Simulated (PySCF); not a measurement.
Input

```
{"job": {"kind": "nmr", "xc": "PBE0", "basis": "pcSseg-1"}, "charge": 0, "multiplicity": 1}
B      0.474946    -2.866654    -0.762283
Si     0.217715    -1.199570     0.214944
O      0.298917    -1.293401     1.862961
C      1.545521     0.078873    -0.060961
C      2.385528     0.911620    -0.289961
C      3.404144     1.905970    -0.551580
O     -1.242766    -0.612940    -0.256790
C     -1.865786     0.567050     0.173527
C     -3.250252     0.671225    -0.448115
H      0.514244    -3.898076    -0.212249
H      0.677948    -2.876965    -1.911562
H     -0.217492    -1.934012     2.343990
H      3.126944     2.506293    -1.418168
H      3.517306     2.560691     0.312309
H      4.357114     1.415905    -0.751131
H     -1.936635     0.567219     1.268657
H     -1.249117     1.424905    -0.120435
H     -3.739313     1.583789    -0.117866
H     -3.856601    -0.182682    -0.156189
H     -3.167513     0.681437    -1.531828
```

Command:

```sh
OMP_NUM_THREADS=1 python probes_run.py task.json out
```

Geometry: GFN2-xTB.

These are results of PBE0/pcSseg-1, SCF density, gas phase, non-relativistic (PySCF 2.14.0), not measurements.

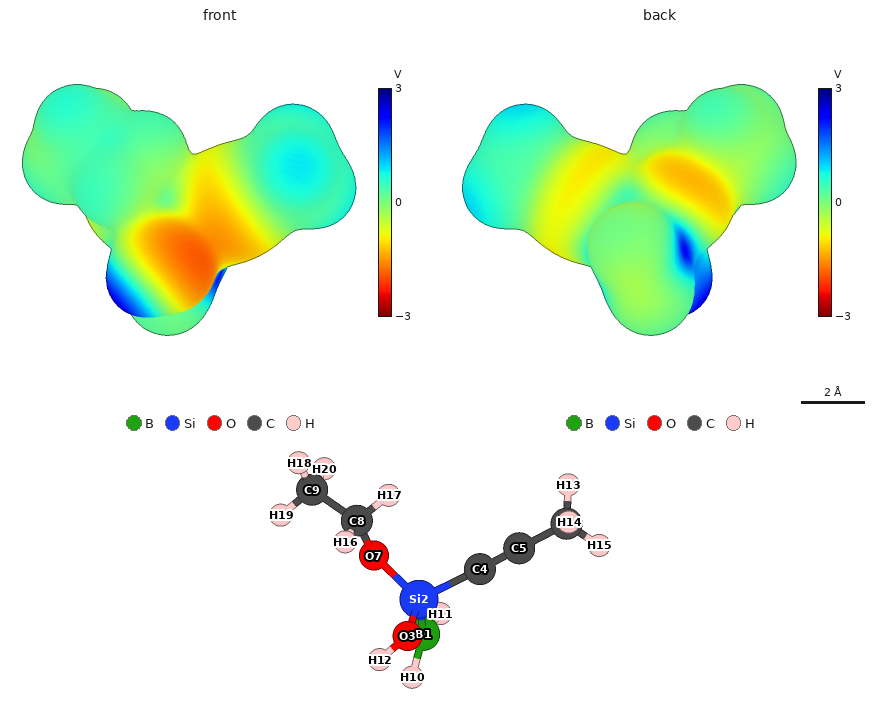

C5H11BO2Si. The electrostatic potential painted on the density surface at 0.002 e/bohr³, seen from the front and from behind; red is negative and blue positive. The bare structure is drawn below in the same view.

> Describe the electrostatic potential map.

The most negative region (about −1.9 V) lies over O3, the most positive (about +2.3 V) over B1 and H12. O3 is a likely acceptor of a hydrogen bond.

> What dipole moment does the calculation give?

Its dipole moment is 0.47 D.

The PBE0/pcSseg-1 NMR shielding run behind this (20 atoms in its input) needed 60 s of wall time on one thread of Arm Neoverse V1, with a peak memory of 1 GiB. The host was shared with other jobs.
